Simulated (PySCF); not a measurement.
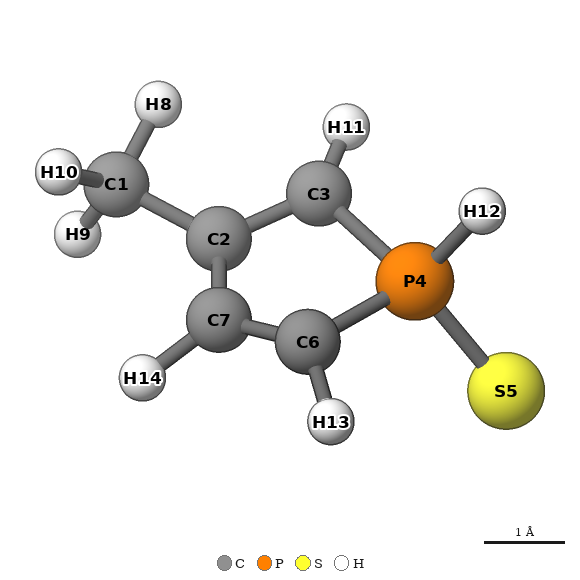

The view is orthographic, and the bar gives the scale. Geometry: a distorted geometry made from a computed GFN2-xTB structure, not a minimum.

Reconstruct the coordinates (Å) as seen: x to the right, y up, z towards the viewer, origin at the mean of the atomic positions.

```xyz
14
C5H7PS
C   -1.87   0.92  -0.85
C   -0.57   0.23  -0.43
C    0.69   0.80  -0.50
P    1.90  -0.31   0.45
S    3.06  -1.69  -0.14
C    0.55  -1.07   1.29
C   -0.57  -0.79   0.56
H   -1.34   1.93  -1.20
H   -2.36   0.29  -1.71
H   -2.60   1.08   0.15
H    1.04   1.64  -1.12
H    2.76   0.58   1.23
H    0.84  -2.08   1.80
H   -1.54  -1.53   0.48
```

Timing: the PBE0/pcSseg-1 NMR shielding run behind this (14 atoms in its input) took 28 s (wall time) on one thread of Arm Neoverse V2, with a peak memory of 0.79 GiB. The host was shared with other jobs.
